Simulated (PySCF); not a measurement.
C₆H₄F₂ (SMILES Fc1cccc(F)c1)

Input

```
{"job": {"kind": "sp", "xc": "wB97X", "basis": "ma-def2-TZVP", "d3": "d3bj", "grid": 2}, "charge": 0, "multiplicity": 1}
F     -1.993967    -1.811034     0.020978
C     -1.014428    -0.904497     0.008596
C     -1.342557     0.445881    -0.004602
C     -0.305850     1.377909    -0.017718
C      1.027998     0.971872    -0.017914
C      1.301912    -0.390695    -0.004398
F      2.572783    -0.798877    -0.005010
C      0.300290    -1.353132     0.009100
H     -2.390597     0.748022    -0.004478
H     -0.542741     2.444054    -0.028357
H      1.849331     1.689494    -0.028411
H      0.536816    -2.417259     0.019765
```

Command:

```sh
OMP_NUM_THREADS=1 python redox_run.py task.json out
```

Geometry: PBE0-D3(BJ)/ma-def2-SVP.

All numbers below come from PySCF 2.14.0, density-fitted response routines, DFT single point, gas phase, functional wB97X.

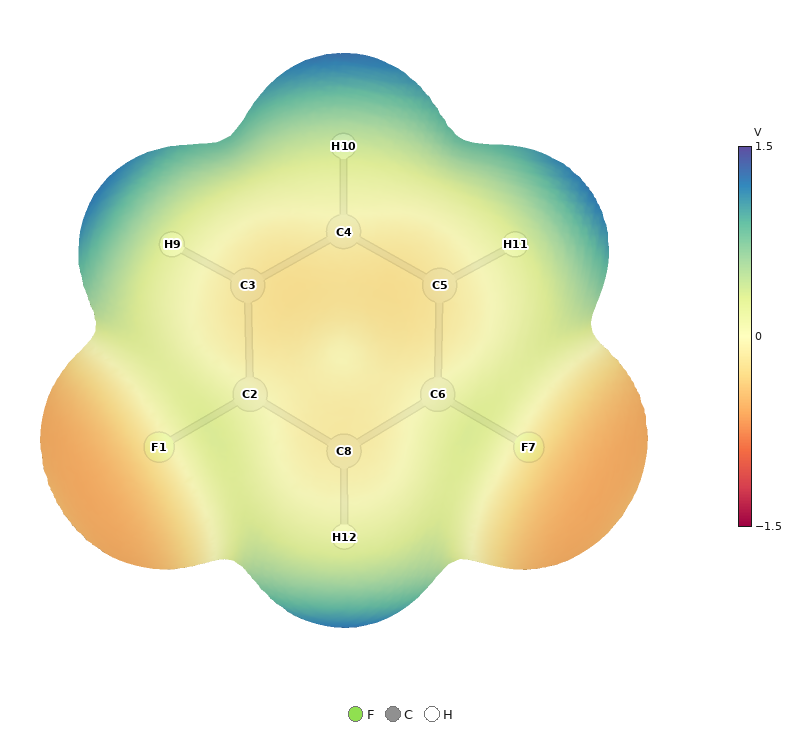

Figure 1. The molecular electrostatic potential painted on the density surface at 0.002 e/bohr³, seen at a tilt; red is negative and blue positive.

Question: Describe the electrostatic potential map.

Answer: The most negative region (about −0.6 V) lies over F1 and F7, the most positive (about +1.3 V) over H9, H10, H11 and H12.

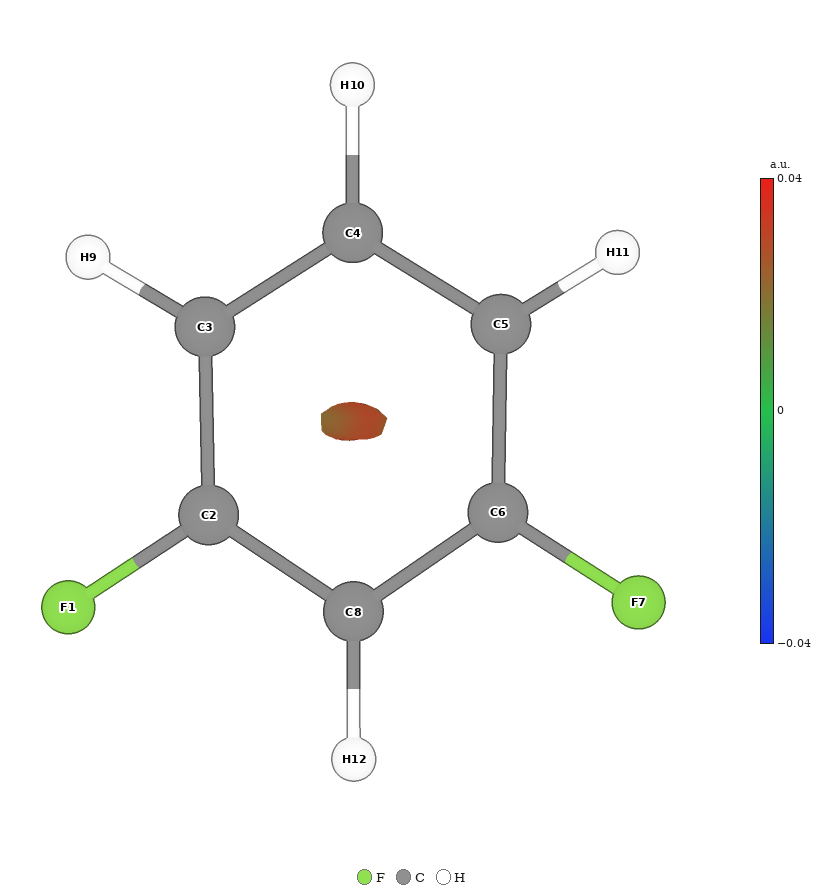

Figure 2. Non-covalent interaction (NCI) plot: the surface where the reduced density gradient is 0.4, for densities under 0.05 a.u., coloured by sign(λ₂)ρ; seen at a tilt.

Question: What holds or crowds the atoms apart from the covalent bonds?

Answer: Inside the ring or cage of C2, C3, C4, C5, C6 and C8: steric crowding (red).

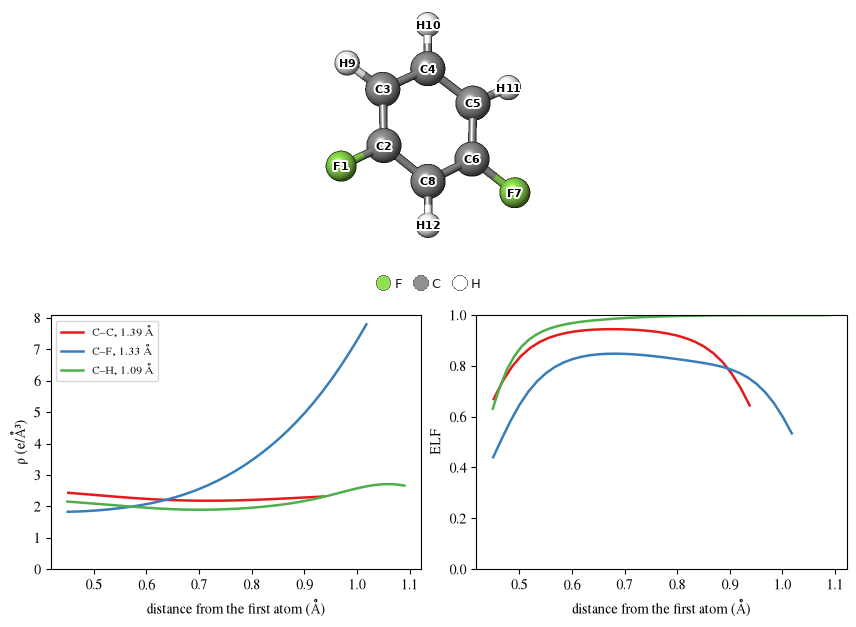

Figure 3. Electron density and electron localisation function along straight lines between neighbouring atoms. The curves leave out the atomic cores. The structure is drawn too.

Question: What can be read from the curves?

Answer: C–C (1.39 Å): ρ at the midpoint is about 2.2 e/Å³; the ELF peaks at about 0.95 between the atoms; a covalent bond.
C–F (1.33 Å): ρ at the midpoint is about 2.4 e/Å³; the ELF peaks at about 0.85 between the atoms: a shared but strongly polarised pair.
C–H (1.09 Å): the density is about 2 e/Å³ at the midpoint; the ELF climbs to about 1 towards the hydrogen, as it does in any bond to H: a covalent bond by its length.

Time and hardware: the PySCF run behind this (12 atoms in its input) took 22 s of wall time on one thread of AMD EPYC 7R43, with a peak memory of 1.2 GiB. The host was shared, so the time is rough.
